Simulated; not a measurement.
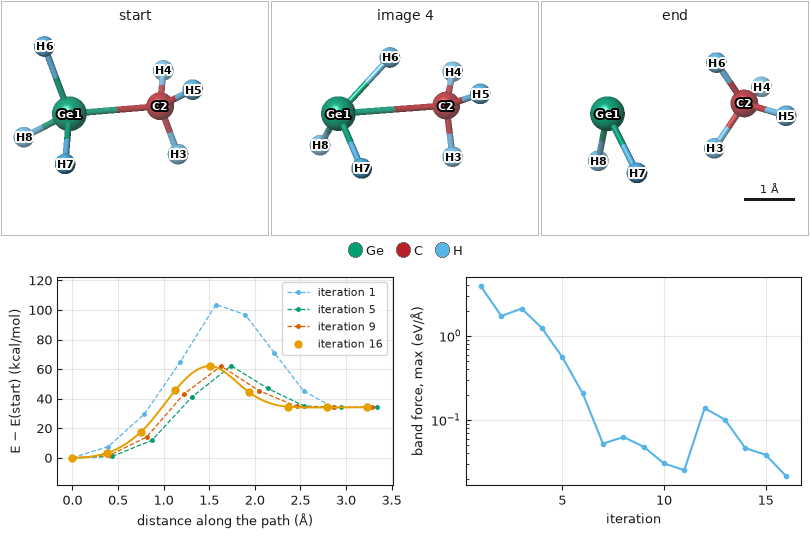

A nudged-elastic-band calculation for CH6Ge. Images are numbered from 0 (start) to 8 (end). The plot follows the band through its iterations. A ball-and-stick model, seen at a tilt.

Theory: RKS PBE0-D4/def2-SVP. Settings: 7 movable images; climbing image; force threshold 0.03 eV/Å; iteration limit 60; starting path through a guess of the saddle point.

Question: Judge this run.

Answer: The result is final at these settings. The band converged in 16 iterations. The largest component of the band force went from 3.9 to 0.022 eV/Å. The climbing image converged on the top of the path. Its vibrational analysis gives one imaginary mode (1206i cm⁻¹), as a transition state must have. The first iteration put the highest image at 103.7 kcal/mol. Forward barrier 62.1 kcal/mol, backward barrier 27.8 kcal/mol, with image 4 at the top; the reaction energy is +34.2 kcal/mol.

Cost: 4.6 min on 1 thread of Arm Neoverse V1, on a shared host, peak memory 0.14 GiB.
